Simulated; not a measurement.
# The MXene Nb2C1: bands and core levels, part 4 of 4

What would XPS and angle-resolved spectra of the MXene Nb2C1 look like?

DFT, PBE, plane-wave PAW, default files, scalar-relativistic (the session's first sound run).

So far, work function, upper face (eV): 4.53 in steps 2, 3, 4 and 5.

### Step 7. Constant-energy maps

Analysers record intensity over the zone at fixed energy, so the same weights are taken on a square grid of wave vectors.

The input, input.yaml:

```yaml
crystal:
  lattice:
    - [6.2368488777, 0.0, 0.0]
    - [-3.1184244388, 5.4012695676, 0.0]
    - [0.0, 0.0, 17.4]
  atoms:
    - { symbol: Nb, position: [0.3333333333, 0.6666666667, 0.5681783911] }
    - { symbol: Nb, position: [0.3333333333, 0.1666666667, 0.5681783911] }
    - { symbol: Nb, position: [0.8333333333, 0.6666666667, 0.5681783911] }
    - { symbol: Nb, position: [0.8333333333, 0.1666666667, 0.5681783911] }
    - { symbol: C, position: [0.1666666667, 0.3333333333, 0.5] }
    - { symbol: C, position: [0.1666666667, 0.8333333333, 0.5] }
    - { symbol: C, position: [0.6666666667, 0.3333333333, 0.5] }
    - { symbol: C, position: [0.6666666667, 0.8333333333, 0.5] }
    - { symbol: Nb, position: [0.0, 0.0, 0.4318216089] }
    - { symbol: Nb, position: [0.0, 0.5, 0.4318216089] }
    - { symbol: Nb, position: [0.5, 0.0, 0.4318216089] }
    - { symbol: Nb, position: [0.5, 0.5, 0.4318216089] }
kpoints:
  mp_grid: { grid: [6, 6, 1] }
scf:
  occupations: { method: fermi_dirac, width: 0.05 }
  n_extra_bands: 12
hamiltonian:
  xc: pbe
  pseudopotentials: { kind: paw }
output:
  forces: true
  write_potential: true
  volumetric_format: []
  eigenstates:
    kpoints:
      - [-0.422432, 0.4793538, 0.0]
      - [-0.2801888, 0.4082322, 0.0]
      - [-0.1379456, 0.3371106, 0.0]
      - [0.0042976, 0.265989, 0.0]
      - [0.1465408, 0.1948672, 0.0]
      - [0.288784, 0.1237456, 0.0]
      # [... 113 more points ...]
      - [-0.1422432, 0.0711216, 0.0]
      - [0.0, 0.0, 0.0]
    e_range: [-3.0, 1.5]
    unfold:
      supercell_matrix: [[2, 0, 0], [0, 2, 0], [0, 0, 1]]
      layers:
        axis: 3
        edges: [0.201936, 0.403086, 0.465517, 0.534483, 0.596913, 0.798063]
```

Launch:

```console
dft run input.yaml --threads 4 --pin off --max-ram 14336MiB --backend cpu --events-out ev --progress --plain --runs-dir out
```

Numbers of over 12 decimals in the logs are rounded to 6 here.

What it wrote:

```text
[...]
Crystal: 12 atoms, lattice volume = 586.152 Å³
Basis set: ecut = 420 eV, 11471 PW (Γ), exchange–correlation on 90×90×240 points (8 copies of the dense FFT grid, shifted against one another)
Bands: 72, of which v1, the nominal top of the filled ones, is band 60 counted from 1 (59 counted from 0)
Symmetry: 48 space group operations
[...]
k-points: 7 of 36
[...]
SCF iter   1: F=—  HF=-37418.256283 eV  |F-HF|=—  |Δ(HF+E_count)|=         —  Δρ=4.59e-3  dr2=1.22e-1  ethr=1.77e-3  ⟨swp⟩=8.4  Hψ=2263  notcnv=0  defer=2
[...]
SCF iter   8: F=-37418.241318 eV  HF=-37418.241318 eV  |F-HF|=2.49e-9  |Δ(HF+E_count)|=   5.93e-7  Δρ=2.08e-6  dr2=6.13e-8  ethr=8.33e-11  ⟨swp⟩=17.3  Hψ=4627  notcnv=0
SCF 1 converged in 8 iterations: F = -37418.241318 eV  dr2 = 6.13e-8
[...]
SCF converged after 8 iterations
Free energy (F): -37418.241318 eV
[...]
Internal energy: -37418.149205 eV  (E = F + TS)
E sigma→0 (E₀):  -37418.195262 eV
Entropy (-TS):   -0.092113 eV (-7.676 meV/atom)
Fermi energy:    1.915961 eV
[...]
--- Forces (eV/Å), atoms counted from 1 ---
  atom   1  Nb    -0.00000000     0.00000000    -0.00479630
  atom   2  Nb    -0.00000000     0.00000000    -0.00479630
  atom   3  Nb    -0.00000000     0.00000000    -0.00479630
  atom   4  Nb    -0.00000000     0.00000000    -0.00479630
  atom   5  C      0.00000000    -0.00000000    -0.00000000
  atom   6  C      0.00000000    -0.00000000    -0.00000000
  atom   7  C      0.00000000    -0.00000000    -0.00000000
  atom   8  C      0.00000000    -0.00000000    -0.00000000
  atom   9  Nb     0.00000000    -0.00000000     0.00479630
  atom  10  Nb     0.00000000    -0.00000000     0.00479630
  atom  11  Nb     0.00000000    -0.00000000     0.00479630
  atom  12  Nb     0.00000000    -0.00000000     0.00479630
  max |Σ_I F_I| component: 8.67e-18 eV/Å
--- Band table (eV; the first three rows and the last of 7) ---
  k-point 0: bands = [... 56 lower, 2.1329, 2.1329, 2.1329, 2.1479, 2.1479, 2.1479, 3.2308, 3.2308, ... 8 higher]
  k-point 1: bands = [... 56 lower, 1.8164, 1.9143, 1.9285, 1.9285, 1.9851, 1.9851, 3.0263, 3.1674, ... 8 higher]
  k-point 2: bands = [... 56 lower, 1.3531, 1.5083, 1.6211, 1.6211, 2.0098, 2.1285, 2.7017, 2.7017, ... 8 higher]
  k-point 6: bands = [... 56 lower, 1.0645, 1.6585, 1.6585, 1.6585, 1.7741, 1.7741, 1.7741, 2.4000, ... 8 higher]
```

It took 73 s on 4 threads of Arm Neoverse V1, shared host; peak memory 2.8 GiB; 4.8 min of CPU time.

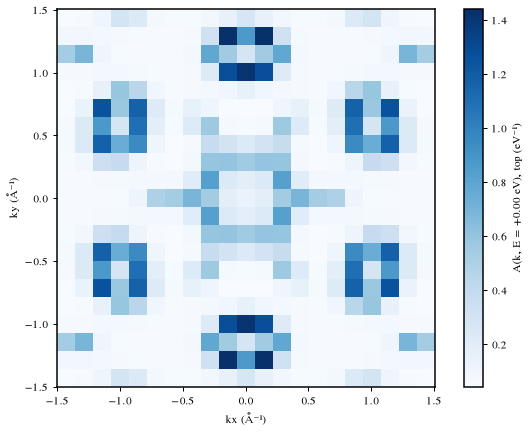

A(k, E = +0.00 eV), top over kx and ky. Zero: Fermi level; centre [0, 0, 0]; axes [1, 0, 0], [0, 1, 0].

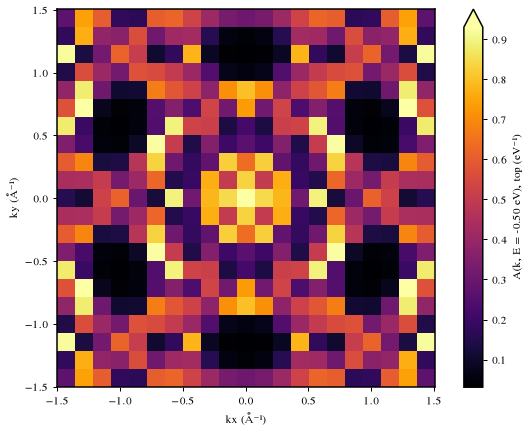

A(k, E = -0.50 eV), top over kx and ky. Zero: Fermi level; centre [0, 0, 0]; axes [1, 0, 0], [0, 1, 0].

Levels are drawn here with a half width of 0.1 eV, so heights of A(k,E) don't compare between steps with other widths.

In the map at +0.00 eV the intensity peaks 1.30 Å⁻¹ from the map's centre (the map runs past the first zone), and 21 % of the points pass 30 % of that peak; the grid step of 0.14 Å⁻¹ is coarse against sharp contours.

### Step 8. Spin texture

This step: DFT, PBE, plane-wave PAW, default files, with spin-orbit coupling.

Spinor states on a small grid round the zone centre. With an inversion centre and no moments every level is a pair of opposite spins, so no net spin is expected.

The input, input.yaml:

```yaml
crystal:
  lattice:
    - [6.2368488777, 0.0, 0.0]
    - [-3.1184244388, 5.4012695676, 0.0]
    - [0.0, 0.0, 17.4]
  atoms:
    - { symbol: Nb, position: [0.3333333333, 0.6666666667, 0.5681783911] }
    - { symbol: Nb, position: [0.3333333333, 0.1666666667, 0.5681783911] }
    - { symbol: Nb, position: [0.8333333333, 0.6666666667, 0.5681783911] }
    - { symbol: Nb, position: [0.8333333333, 0.1666666667, 0.5681783911] }
    - { symbol: C, position: [0.1666666667, 0.3333333333, 0.5] }
    - { symbol: C, position: [0.1666666667, 0.8333333333, 0.5] }
    - { symbol: C, position: [0.6666666667, 0.3333333333, 0.5] }
    - { symbol: C, position: [0.6666666667, 0.8333333333, 0.5] }
    - { symbol: Nb, position: [0.0, 0.0, 0.4318216089] }
    - { symbol: Nb, position: [0.0, 0.5, 0.4318216089] }
    - { symbol: Nb, position: [0.5, 0.0, 0.4318216089] }
    - { symbol: Nb, position: [0.5, 0.5, 0.4318216089] }
kpoints:
  mp_grid: { grid: [6, 6, 1] }
  band_path:
    path:
      - [-0.3970501, -0.1453304, 0.0]
      - [-0.2977876, -0.1949617, 0.0]
      - [-0.1985251, -0.244593, 0.0]
      - [-0.0992625, -0.2942242, 0.0]
      - [0.0, -0.3438555, 0.0]
      - [0.0992625, -0.3934868, 0.0]
      # [... 73 more points ...]
      - [0.2977876, 0.1949617, 0.0]
      - [0.3970501, 0.1453304, 0.0]
    npoints: 1
scf:
  occupations: { method: fermi_dirac, width: 0.05 }
  n_extra_bands: 24
hamiltonian:
  xc: pbe
  pseudopotentials: { kind: paw_fr }
output:
  forces: true
  write_potential: true
  volumetric_format: []
  fatbands: true
magnetization:
  noncollinear: true
  spin_orbit: true
```

What it wrote:

```text
[...]
Crystal: 12 atoms, lattice volume = 586.152 Å³
Basis set: ecut = 420 eV, 11471 PW (Γ), exchange–correlation on 90×90×240 points (8 copies of the dense FFT grid, shifted against one another)
Bands: 144, of which v1, the nominal top of the filled ones, is band 120 counted from 1 (119 counted from 0)
Symmetry: 48 space group operations + 48 with time reversal
[...]
k-points: 7 of 36
Projection manifold: j_resolved (fully-relativistic pseudo-atomic orbitals)
[...]
SCF iter   1: F=—  HF=-37450.106357 eV  |F-HF|=—  |Δ(HF+E_count)|=         —  Δρ=8.81e-2  dr2=1.09e2  dr2_m=0.00e0 (ungated)  ethr=3.10e-3  |M|=0.00e0 ∫|m|=0.00e0 μB  |m|>n=0.0e0 m-floor=0.0e0 τ_xc=0.0e0  β_m=1.00  ⟨swp⟩=8.6  Hψ=3025  notcnv=0  defer=2
[...]
SCF iter  10: F=-37426.263932 eV  HF=-37426.263932 eV  |F-HF|=7.08e-9  |Δ(HF+E_count)|=   2.68e-8  Δρ=1.09e-6  dr2=4.51e-9  dr2_m=0.00e0 (ungated)  ethr=8.33e-11  |M|=0.00e0 ∫|m|=0.00e0 μB  |m|>n=0.0e0 m-floor=0.0e0 τ_xc=0.0e0  ⟨swp⟩=20.7  Hψ=4533  notcnv=0
SCF 1 converged in 10 iterations: F = -37426.263932 eV  dr2 = 4.51e-9
[...]
SCF converged after 10 iterations
Magnetization: |M| = 0.0000 μB,  M = (+0.0000, +0.0000, +0.0000) μB
Absolute magnetization: 0.0000 μB (∫|m|)
  site 0: m = (+0.0000, +0.0000, +0.0000) μB, |m| = 0.0000 μB  (R = 0.89 Å)
  site 1: m = (+0.0000, +0.0000, +0.0000) μB, |m| = 0.0000 μB  (R = 0.89 Å)
  site 2: m = (+0.0000, +0.0000, +0.0000) μB, |m| = 0.0000 μB  (R = 0.89 Å)
  site 3: m = (+0.0000, +0.0000, +0.0000) μB, |m| = 0.0000 μB  (R = 0.89 Å)
  site 4: m = (+0.0000, +0.0000, +0.0000) μB, |m| = 0.0000 μB  (R = 0.89 Å)
  site 5: m = (+0.0000, +0.0000, +0.0000) μB, |m| = 0.0000 μB  (R = 0.89 Å)
  site 6: m = (+0.0000, +0.0000, +0.0000) μB, |m| = 0.0000 μB  (R = 0.89 Å)
  site 7: m = (+0.0000, +0.0000, +0.0000) μB, |m| = 0.0000 μB  (R = 0.89 Å)
  site 8: m = (+0.0000, +0.0000, +0.0000) μB, |m| = 0.0000 μB  (R = 0.89 Å)
  site 9: m = (+0.0000, +0.0000, +0.0000) μB, |m| = 0.0000 μB  (R = 0.89 Å)
  site 10: m = (+0.0000, +0.0000, +0.0000) μB, |m| = 0.0000 μB  (R = 0.89 Å)
  site 11: m = (+0.0000, +0.0000, +0.0000) μB, |m| = 0.0000 μB  (R = 0.89 Å)
Free energy (F): -37426.263932 eV
[...]
Internal energy: -37426.170937 eV  (E = F + TS)
E sigma→0 (E₀):  -37426.217435 eV
Entropy (-TS):   -0.092995 eV (-7.750 meV/atom)
Fermi energy:    1.914143 eV
[...]
--- Forces (eV/Å), atoms counted from 1 ---
  atom   1  Nb    -0.00000000     0.00000000    -0.00344571
  atom   2  Nb    -0.00000000     0.00000000    -0.00344571
  atom   3  Nb    -0.00000000     0.00000000    -0.00344571
  atom   4  Nb    -0.00000000     0.00000000    -0.00344571
  atom   5  C      0.00000000     0.00000000     0.00000000
  atom   6  C      0.00000000     0.00000000     0.00000000
  atom   7  C     -0.00000000     0.00000000     0.00000000
  atom   8  C     -0.00000000     0.00000000    -0.00000000
  atom   9  Nb     0.00000000    -0.00000000     0.00344571
  atom  10  Nb     0.00000000    -0.00000000     0.00344571
  atom  11  Nb     0.00000000    -0.00000000     0.00344571
  atom  12  Nb     0.00000000    -0.00000000     0.00344571
  max |Σ_I F_I| component: 6.65e-18 eV/Å
--- Band table (eV; the first three rows and the last of 7) ---
  k-point 0: bands = [... 116 lower, 2.1288, 2.1288, 2.1438, 2.1438, 2.1438, 2.1438, 2.1438, 2.1438, ... 20 higher]
  k-point 1: bands = [... 116 lower, 1.9238, 1.9238, 1.9238, 1.9238, 1.9828, 1.9828, 1.9828, 1.9828, ... 20 higher]
  k-point 2: bands = [... 116 lower, 1.6200, 1.6200, 1.6200, 1.6200, 2.0073, 2.0073, 2.1355, 2.1355, ... 20 higher]
  k-point 6: bands = [... 116 lower, 1.6503, 1.6503, 1.6503, 1.6503, 1.7827, 1.7827, 1.7827, 1.7827, ... 20 higher]
```

Wall time 26 min (4 threads); peak memory 8.5 GiB; 1.8 h of CPU time.

This step gave:

| Property | Result |
| --- | --- |
| free energy | -37426.2639 eV |
| energy at zero smearing | -37426.2174 eV |
| smearing term TS | 0.09299 eV |
| Fermi energy | 1.914 eV |
| work function, upper face | 4.534 eV |
| work function, lower face | 4.534 eV |

The spin that the program lists for each member of a degenerate pair is arbitrary, and the pair's sum vanishes, so no texture is drawn.

### Step 9. Other settings

This step: DFT, PBE, plane-wave PAW, default files, scalar-relativistic; changed: scf.occupations.method = "cold", scf.occupations.width = 0.005, scf.eigensolver.kind = "davidson", basis.precision = "f64".

Some settings are changed to see whether the read-outs move.

input.yaml: that of step 8 with these lines changed.

```diff
@@ -20,20 +20,9 @@
   mp_grid: { grid: [6, 6, 1] }
-  band_path:
-    path:
-      - [-0.3970501, -0.1453304, 0.0]
-      - [-0.2977876, -0.1949617, 0.0]
-      - [-0.1985251, -0.244593, 0.0]
-      - [-0.0992625, -0.2942242, 0.0]
-      - [0.0, -0.3438555, 0.0]
-      - [0.0992625, -0.3934868, 0.0]
-      # [... 73 more points ...]
-      - [0.2977876, 0.1949617, 0.0]
-      - [0.3970501, 0.1453304, 0.0]
-    npoints: 1
 scf:
-  occupations: { method: fermi_dirac, width: 0.05 }
-  n_extra_bands: 24
+  occupations: { method: cold, width: 0.005 }
+  n_extra_bands: 12
+  eigensolver: { kind: davidson }
 hamiltonian:
   xc: pbe
-  pseudopotentials: { kind: paw_fr }
+  pseudopotentials: { kind: paw }
 output:
@@ -42,5 +31,8 @@
   volumetric_format: []
-  fatbands: true
-magnetization:
-  noncollinear: true
-  spin_orbit: true
+  dos:
+    projected: true
+    de: 0.05
+    e_range: [-30, 12]
+    method: { smearing: { sigma: 0.15, scheme: gaussian } }
+basis:
+  precision: f64
```

What it wrote:

```text
[...]
Crystal: 12 atoms, lattice volume = 586.152 Å³
Basis set: ecut = 420 eV, 11471 PW (Γ), exchange–correlation on 90×90×240 points (8 copies of the dense FFT grid, shifted against one another)
Bands: 72, of which v1, the nominal top of the filled ones, is band 60 counted from 1 (59 counted from 0)
Symmetry: 48 space group operations
[...]
k-points: 7 of 36
[...]
SCF iter   1: F=—  HF=-37418.201005 eV  |F-HF|=—  |Δ(HF+E_count)|=         —  Δρ=4.61e-3  dr2=1.23e-1  ethr=1.77e-3  ⟨swp⟩=5.6  Hψ=2094  notcnv=0
[...]
SCF iter  10: F=-37418.189152 eV  HF=-37418.189152 eV  |F-HF|=3.49e-9  |Δ(HF+E_count)|=   1.15e-7  S|Δr|=    0.00e0  Δρ=1.22e-6  dr2=1.29e-8  ethr=1.75e-10  ⟨swp⟩=4.0  Hψ=1106  notcnv=0
the search or the solves at the SCF's close seem to have found levels that the self-consistency loop had missed (the run counts 1). By its estimate they hold under 1e-12 electrons; where the run keeps them, the occupations were computed again with them
SCF 1 converged in 10 iterations: F = -37418.189152 eV  dr2 = 1.29e-8
  Residual-converged pass: ⟨swp⟩=10.7  Hψ=3076  notcnv=0  max |occ|·‖R‖ = 9.7e-9 eV (tolerance 1.0e-8 eV)  dr2=1.12e-8  dr2_onsite=2.77e-10  max |Δocc| = 2.1e-9
[...]
SCF converged after 10 iterations
Stability not checked: this state was not tested for a lower state beside it, because cold or Methfessel-Paxton smearing, or corrected tetrahedra, fill the levels in a way that the test cannot read (fill_not_monotonic; see scf.lower_state_search)
Free energy (F): -37418.189152 eV
[...]
Internal energy: -37418.188618 eV  (E = F + TS)
E sigma→0 (E₀):  -37418.188974 eV
Entropy (-TS):   -0.000535 eV (-0.045 meV/atom)
Fermi energy:    1.932090 eV
[...]
--- Forces (eV/Å), atoms counted from 1 ---
  atom   1  Nb    -0.00000000     0.00000000    -0.01018482
  atom   2  Nb    -0.00000000     0.00000000    -0.01018482
  atom   3  Nb    -0.00000000     0.00000000    -0.01018482
  atom   4  Nb    -0.00000000     0.00000000    -0.01018482
  atom   5  C      0.00000000    -0.00000000     0.00000000
  atom   6  C      0.00000000    -0.00000000    -0.00000000
  atom   7  C      0.00000000    -0.00000000     0.00000000
  atom   8  C     -0.00000000    -0.00000000    -0.00000000
  atom   9  Nb     0.00000000    -0.00000000     0.01018482
  atom  10  Nb     0.00000000    -0.00000000     0.01018482
  atom  11  Nb     0.00000000    -0.00000000     0.01018482
  atom  12  Nb     0.00000000    -0.00000000     0.01018482
  max |Σ_I F_I| component: 8.10e-18 eV/Å
--- Band table (eV; the first three rows and the last of 7) ---
  k-point 0: bands = [... 56 lower, 2.1370, 2.1370, 2.1370, 2.1518, 2.1518, 2.1518, 3.2345, 3.2345, ... 8 higher]
  k-point 1: bands = [... 56 lower, 1.8204, 1.9185, 1.9326, 1.9326, 1.9892, 1.9892, 3.0299, 3.1712, ... 8 higher]
  k-point 2: bands = [... 56 lower, 1.3573, 1.5124, 1.6254, 1.6254, 2.0129, 2.1326, 2.7054, 2.7054, ... 8 higher]
  k-point 6: bands = [... 56 lower, 1.0692, 1.6622, 1.6622, 1.6622, 1.7782, 1.7782, 1.7782, 2.4036, ... 8 higher]
```

Elapsed: 10 s, on 4 threads; peak memory 1.3 GiB; 40 s of CPU time.

This step gave:

```
free energy                                    : -37418.1892 eV
energy at zero smearing                        : -37418.1890 eV
smearing term TS                               : 5.35e-4 eV
Fermi energy                                   : 1.932 eV
share of occupied states in no projected shell : 0.0124 of the occupied states in the window
DOS at the Fermi level                         : 11.15 states/eV/cell
work function, upper face                      : 4.513 eV
work function, lower face                      : 4.513 eV
```

This run's widths, added to any smearing of the DOS itself: Gaussian 0.35 eV, Lorentzian 0.1 eV. Intensity against binding energy, zero at the Fermi level; values in % of the maximum within 13 eV:

| binding energy (eV) | 21.2 eV | 150 eV | 1486.7 eV | 5414.7 eV |
| --- | --- | --- | --- | --- |
| -1 | 0.790 | 0.506 | 1.00 | 0.935 |
| 0 | 32.0 | 21.0 | 41.8 | 38.2 |
| 1 | 54.2 | 36.1 | 74.2 | 75.5 |
| 2 | 29.1 | 16.2 | 35.7 | 23.4 |
| 3 | 14.6 | 8.17 | 17.4 | 11.2 |
| 4 | 91.2 | 50.3 | 60.0 | 39.8 |
| 5 | 35.6 | 20.6 | 25.2 | 25.0 |
| 6 | 14.3 | 8.52 | 11.1 | 13.1 |
| 7 | 0.610 | 0.413 | 0.509 | 0.515 |
| 8 | 0.283 | 0.267 | 0.283 | 0.289 |
| 9 | 0.209 | 0.344 | 0.287 | 0.321 |
| 10 | 0.343 | 1.06 | 0.711 | 0.860 |
| 11 | 24.5 | 90.5 | 56.8 | 67.6 |
| 12 | - | 4.64 | 2.71 | 5.24 |
| 13 | - | 0.392 | 0.263 | 0.361 |

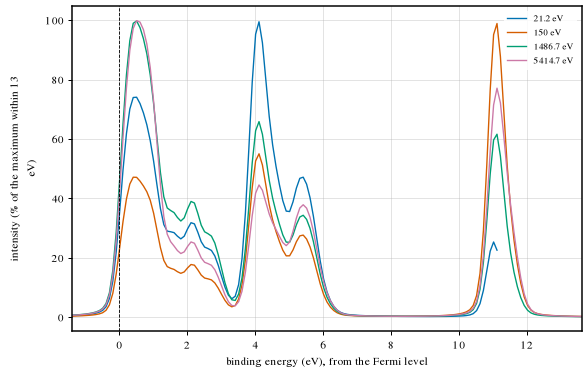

Intensity against binding energy.

Spectra as before, but with a recipe of its own (widths, and in some runs the light), which changes peak heights and what is resolved: Gaussian 0.35 eV, Lorentzian 0.1 eV plus 0 times the binding energy, linear light, analyser at 0°, emission 60° from the normal, Fermi edge at 300 K; some photon energies differ too.

Side by side:

| quantity | this run | base run | difference |
| --- | --- | --- | --- |
| work function, upper face (eV) | 4.5129 | 4.5316 | -0.0187 |
| work function, lower face (eV) | 4.5129 | 4.5316 | -0.0187 |
| DOS at the Fermi level (states/eV/cell) | 11.148 | 11.143 | 0.00440 |

The work function move by 0.02 eV at most against the base run, so this change doesn't matter for them.

### Step 10. Results

| Item | Value |
| --- | --- |
| work function | 4.53 eV |
| Nb 4d centre of the filled part above −10 eV, from the plotted curve, layer 1 | -2.40 eV |
| Nb 4d centre of the filled part above −10 eV, from the plotted curve, layer 3 | -2.40 eV |

What this shows: The Fermi level of the MXene Nb2C1 lies 4.53 eV below the vacuum. At 21.2 eV the valence spectrum has its highest listed peaks within 10.8 eV at 0.5 eV (Nb 4d), 1.6 eV (Nb 4d), 2.1 eV (Nb 4d), 4.1 eV (Nb 4d) and 5.3 eV (Nb 4d). At 1486.7 eV the valence spectrum has its highest listed peaks within 13 eV at 0.5 eV (Nb 4d), 1.6 eV (Nb 4d), 2.1 eV (Nb 4d), 4.1 eV (Nb 4d) and 11.1 eV (C 2s). The shell named is the one with most of the intensity, cross sections included, not always the one with most states there. In the main run, from 1486.7 eV towards hard X-rays the Nb 5s share grows by 41 points, as its cross section falls more slowly with photon energy than those of the shells it gains on. With spin-orbit coupling on, the work function stays within 0.02 eV.

[Logs are printed without paths, hosts, clocks, repeated set-up lines and the standing remarks that a program may print on its own settings, such as how far it seeks lower states.]

[Hosts, paths, dates, database ids (printed as entryN), source tags and the programs' standing remarks are cut or masked in the printed files.]

[Maps of the electrostatic potential energy from the program leave out the sawtooth potential of an applied field or a dipole correction, so their vacuum need not be flat; work functions include it.]
